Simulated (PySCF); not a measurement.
# H10MnO5 ([Mn(H2O)5]3+): the cost of one run

Programs: PySCF 2.14.0, with routines of our own; each step states its level. All values are computed. Atoms count from 0.

## 1. The system as given

16 atoms, charge 3, states of the metal's open shell are computed; geometry from: model start, shaken.

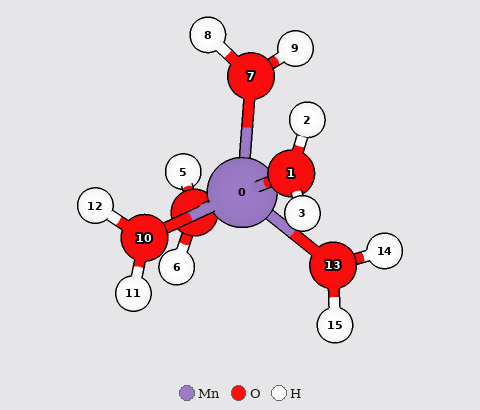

The starting geometry (manganese light purple, oxygen red, hydrogen white); sticks join atoms by distance alone.

## 2. Optimising the geometry at PBE0-D3(BJ)/def2-SVP

Job settings and geometry (Å):

```
{"job": {"xc": "PBE0", "basis": "def2-SVP", "d3": "d3bj", "grid": 1, "maxiter": 45, "solvent": "water", "kind": "geom"}, "charge": 3, "metal": "Mn", "open_shell": "d4"}
Mn     0.000020     0.004480    -0.004110
O     -0.013360    -0.006820     1.930130
H      0.775900     0.020100     2.512620
H     -0.784310     0.007350     2.525350
O      0.001580    -0.013960    -1.945440
H      0.785430    -0.020160    -2.526860
H     -0.803520    -0.019340    -2.547630
O      1.941470    -0.019010     0.004070
H      2.522350     0.772200    -0.037750
H      2.511920    -0.775730     0.001700
O     -0.995450     1.677250    -0.014680
H     -1.943300     1.810800    -0.012110
H     -0.589320     2.583150    -0.008750
O     -0.974180    -1.682760     0.000960
H     -0.607210    -2.568740     0.020380
H     -1.954380    -1.781990     0.001790
```

Launch:

```sh
OMP_NUM_THREADS=1 python lf_run.py task.json out
```

This one command runs all jobs of the session in turn.

**Question.** How long does this first job take on 1 thread of Arm Neoverse V2, shared host, and how much memory does it need?

About 23 min, with a peak of 1.4 GiB.
